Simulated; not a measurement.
# C2H4ClSi (SMILES C=C[SiH]Cl): the energy, rung by rung

C2H4ClSi has 8 atoms, charge 0, and is taken as a doublet. As SMILES, `C=C[SiH]Cl`. Geometry: optimised at B3LYP/def2-SVP.

```jsonl
{"atom": "C", "x (Å)": "0.6609", "y (Å)": "1.0501", "z (Å)": "-0.6639"}
{"atom": "C", "x (Å)": "0.6159", "y (Å)": "-0.0624", "z (Å)": "0.0920"}
{"atom": "Si", "x (Å)": "-0.9238", "y (Å)": "-0.6470", "z (Å)": "0.9513"}
{"atom": "Cl", "x (Å)": "-1.0201", "y (Å)": "-2.7349", "z (Å)": "0.9893"}
{"atom": "H", "x (Å)": "-0.2342", "y (Å)": "1.6457", "z (Å)": "-0.8792"}
{"atom": "H", "x (Å)": "1.5954", "y (Å)": "1.4121", "z (Å)": "-1.1073"}
{"atom": "H", "x (Å)": "1.5476", "y (Å)": "-0.6121", "z (Å)": "0.2794"}
{"atom": "H", "x (Å)": "-2.1493", "y (Å)": "-0.1087", "z (Å)": "0.2824"}
```

Each level gives the adiabatic ionisation energy (to the singlet cation, shapes relaxed at B3LYP/def2-SVP, no zero-point term) (eV). The values are calculated.

```csv
level,kind,program,value (eV),less CCSD(T)/def2-SVP,CPU time (all runs)
UHF/def2-SVP,Hartree–Fock,unnamed code,6.72,-0.08,3.2 s
USVWN5/def2-SVP,LDA,unnamed code,7.00,+0.20,2.6 s
UBLYP/def2-SVP,GGA,unnamed code,6.83,+0.03,5.3 s
UPBE/def2-SVP,GGA,unnamed code,7.03,+0.23,4.8 s
UB3LYP/def2-SVP,global hybrid,unnamed code,7.06,+0.26,7 s
UCAM-B3LYP/def2-SVP,range-separated hybrid,unnamed code,7.08,+0.28,8.1 s
UMP2/def2-SVP,perturbation theory,unnamed code,6.55,-0.25,3.4 s
UCCSD(T)/def2-SVP,coupled cluster or CI,unnamed code,6.80,0.00,24 s
```

Differences are taken from UCCSD(T)/def2-SVP for orientation; it has basis-set and higher-order errors of its own. The values span 6.55 to 7.08 eV. Spin contamination of the reference (⟨S²⟩ at least 0.1 too high) touches UHF/def2-SVP, UMP2/def2-SVP, UCCSD(T)/def2-SVP (up to 0.15 too high). In so small a basis fixed costs decide the times, and correlated methods can beat functionals. CPU times are rough (shared hosts).

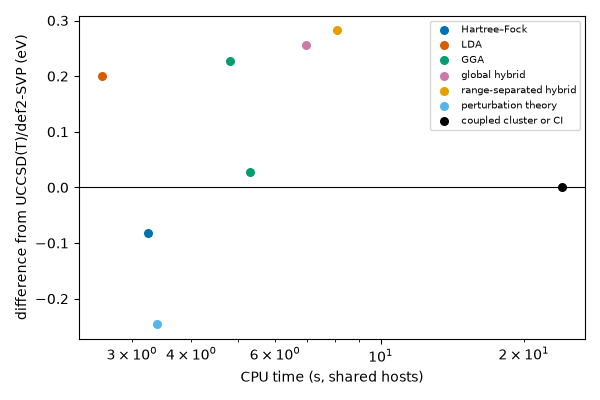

Difference from UCCSD(T)/def2-SVP against processor time, one point a level.

Hardware used for the timed runs behind this: one thread of Arm Neoverse V1. The machines were shared with other jobs. The program was a development build.
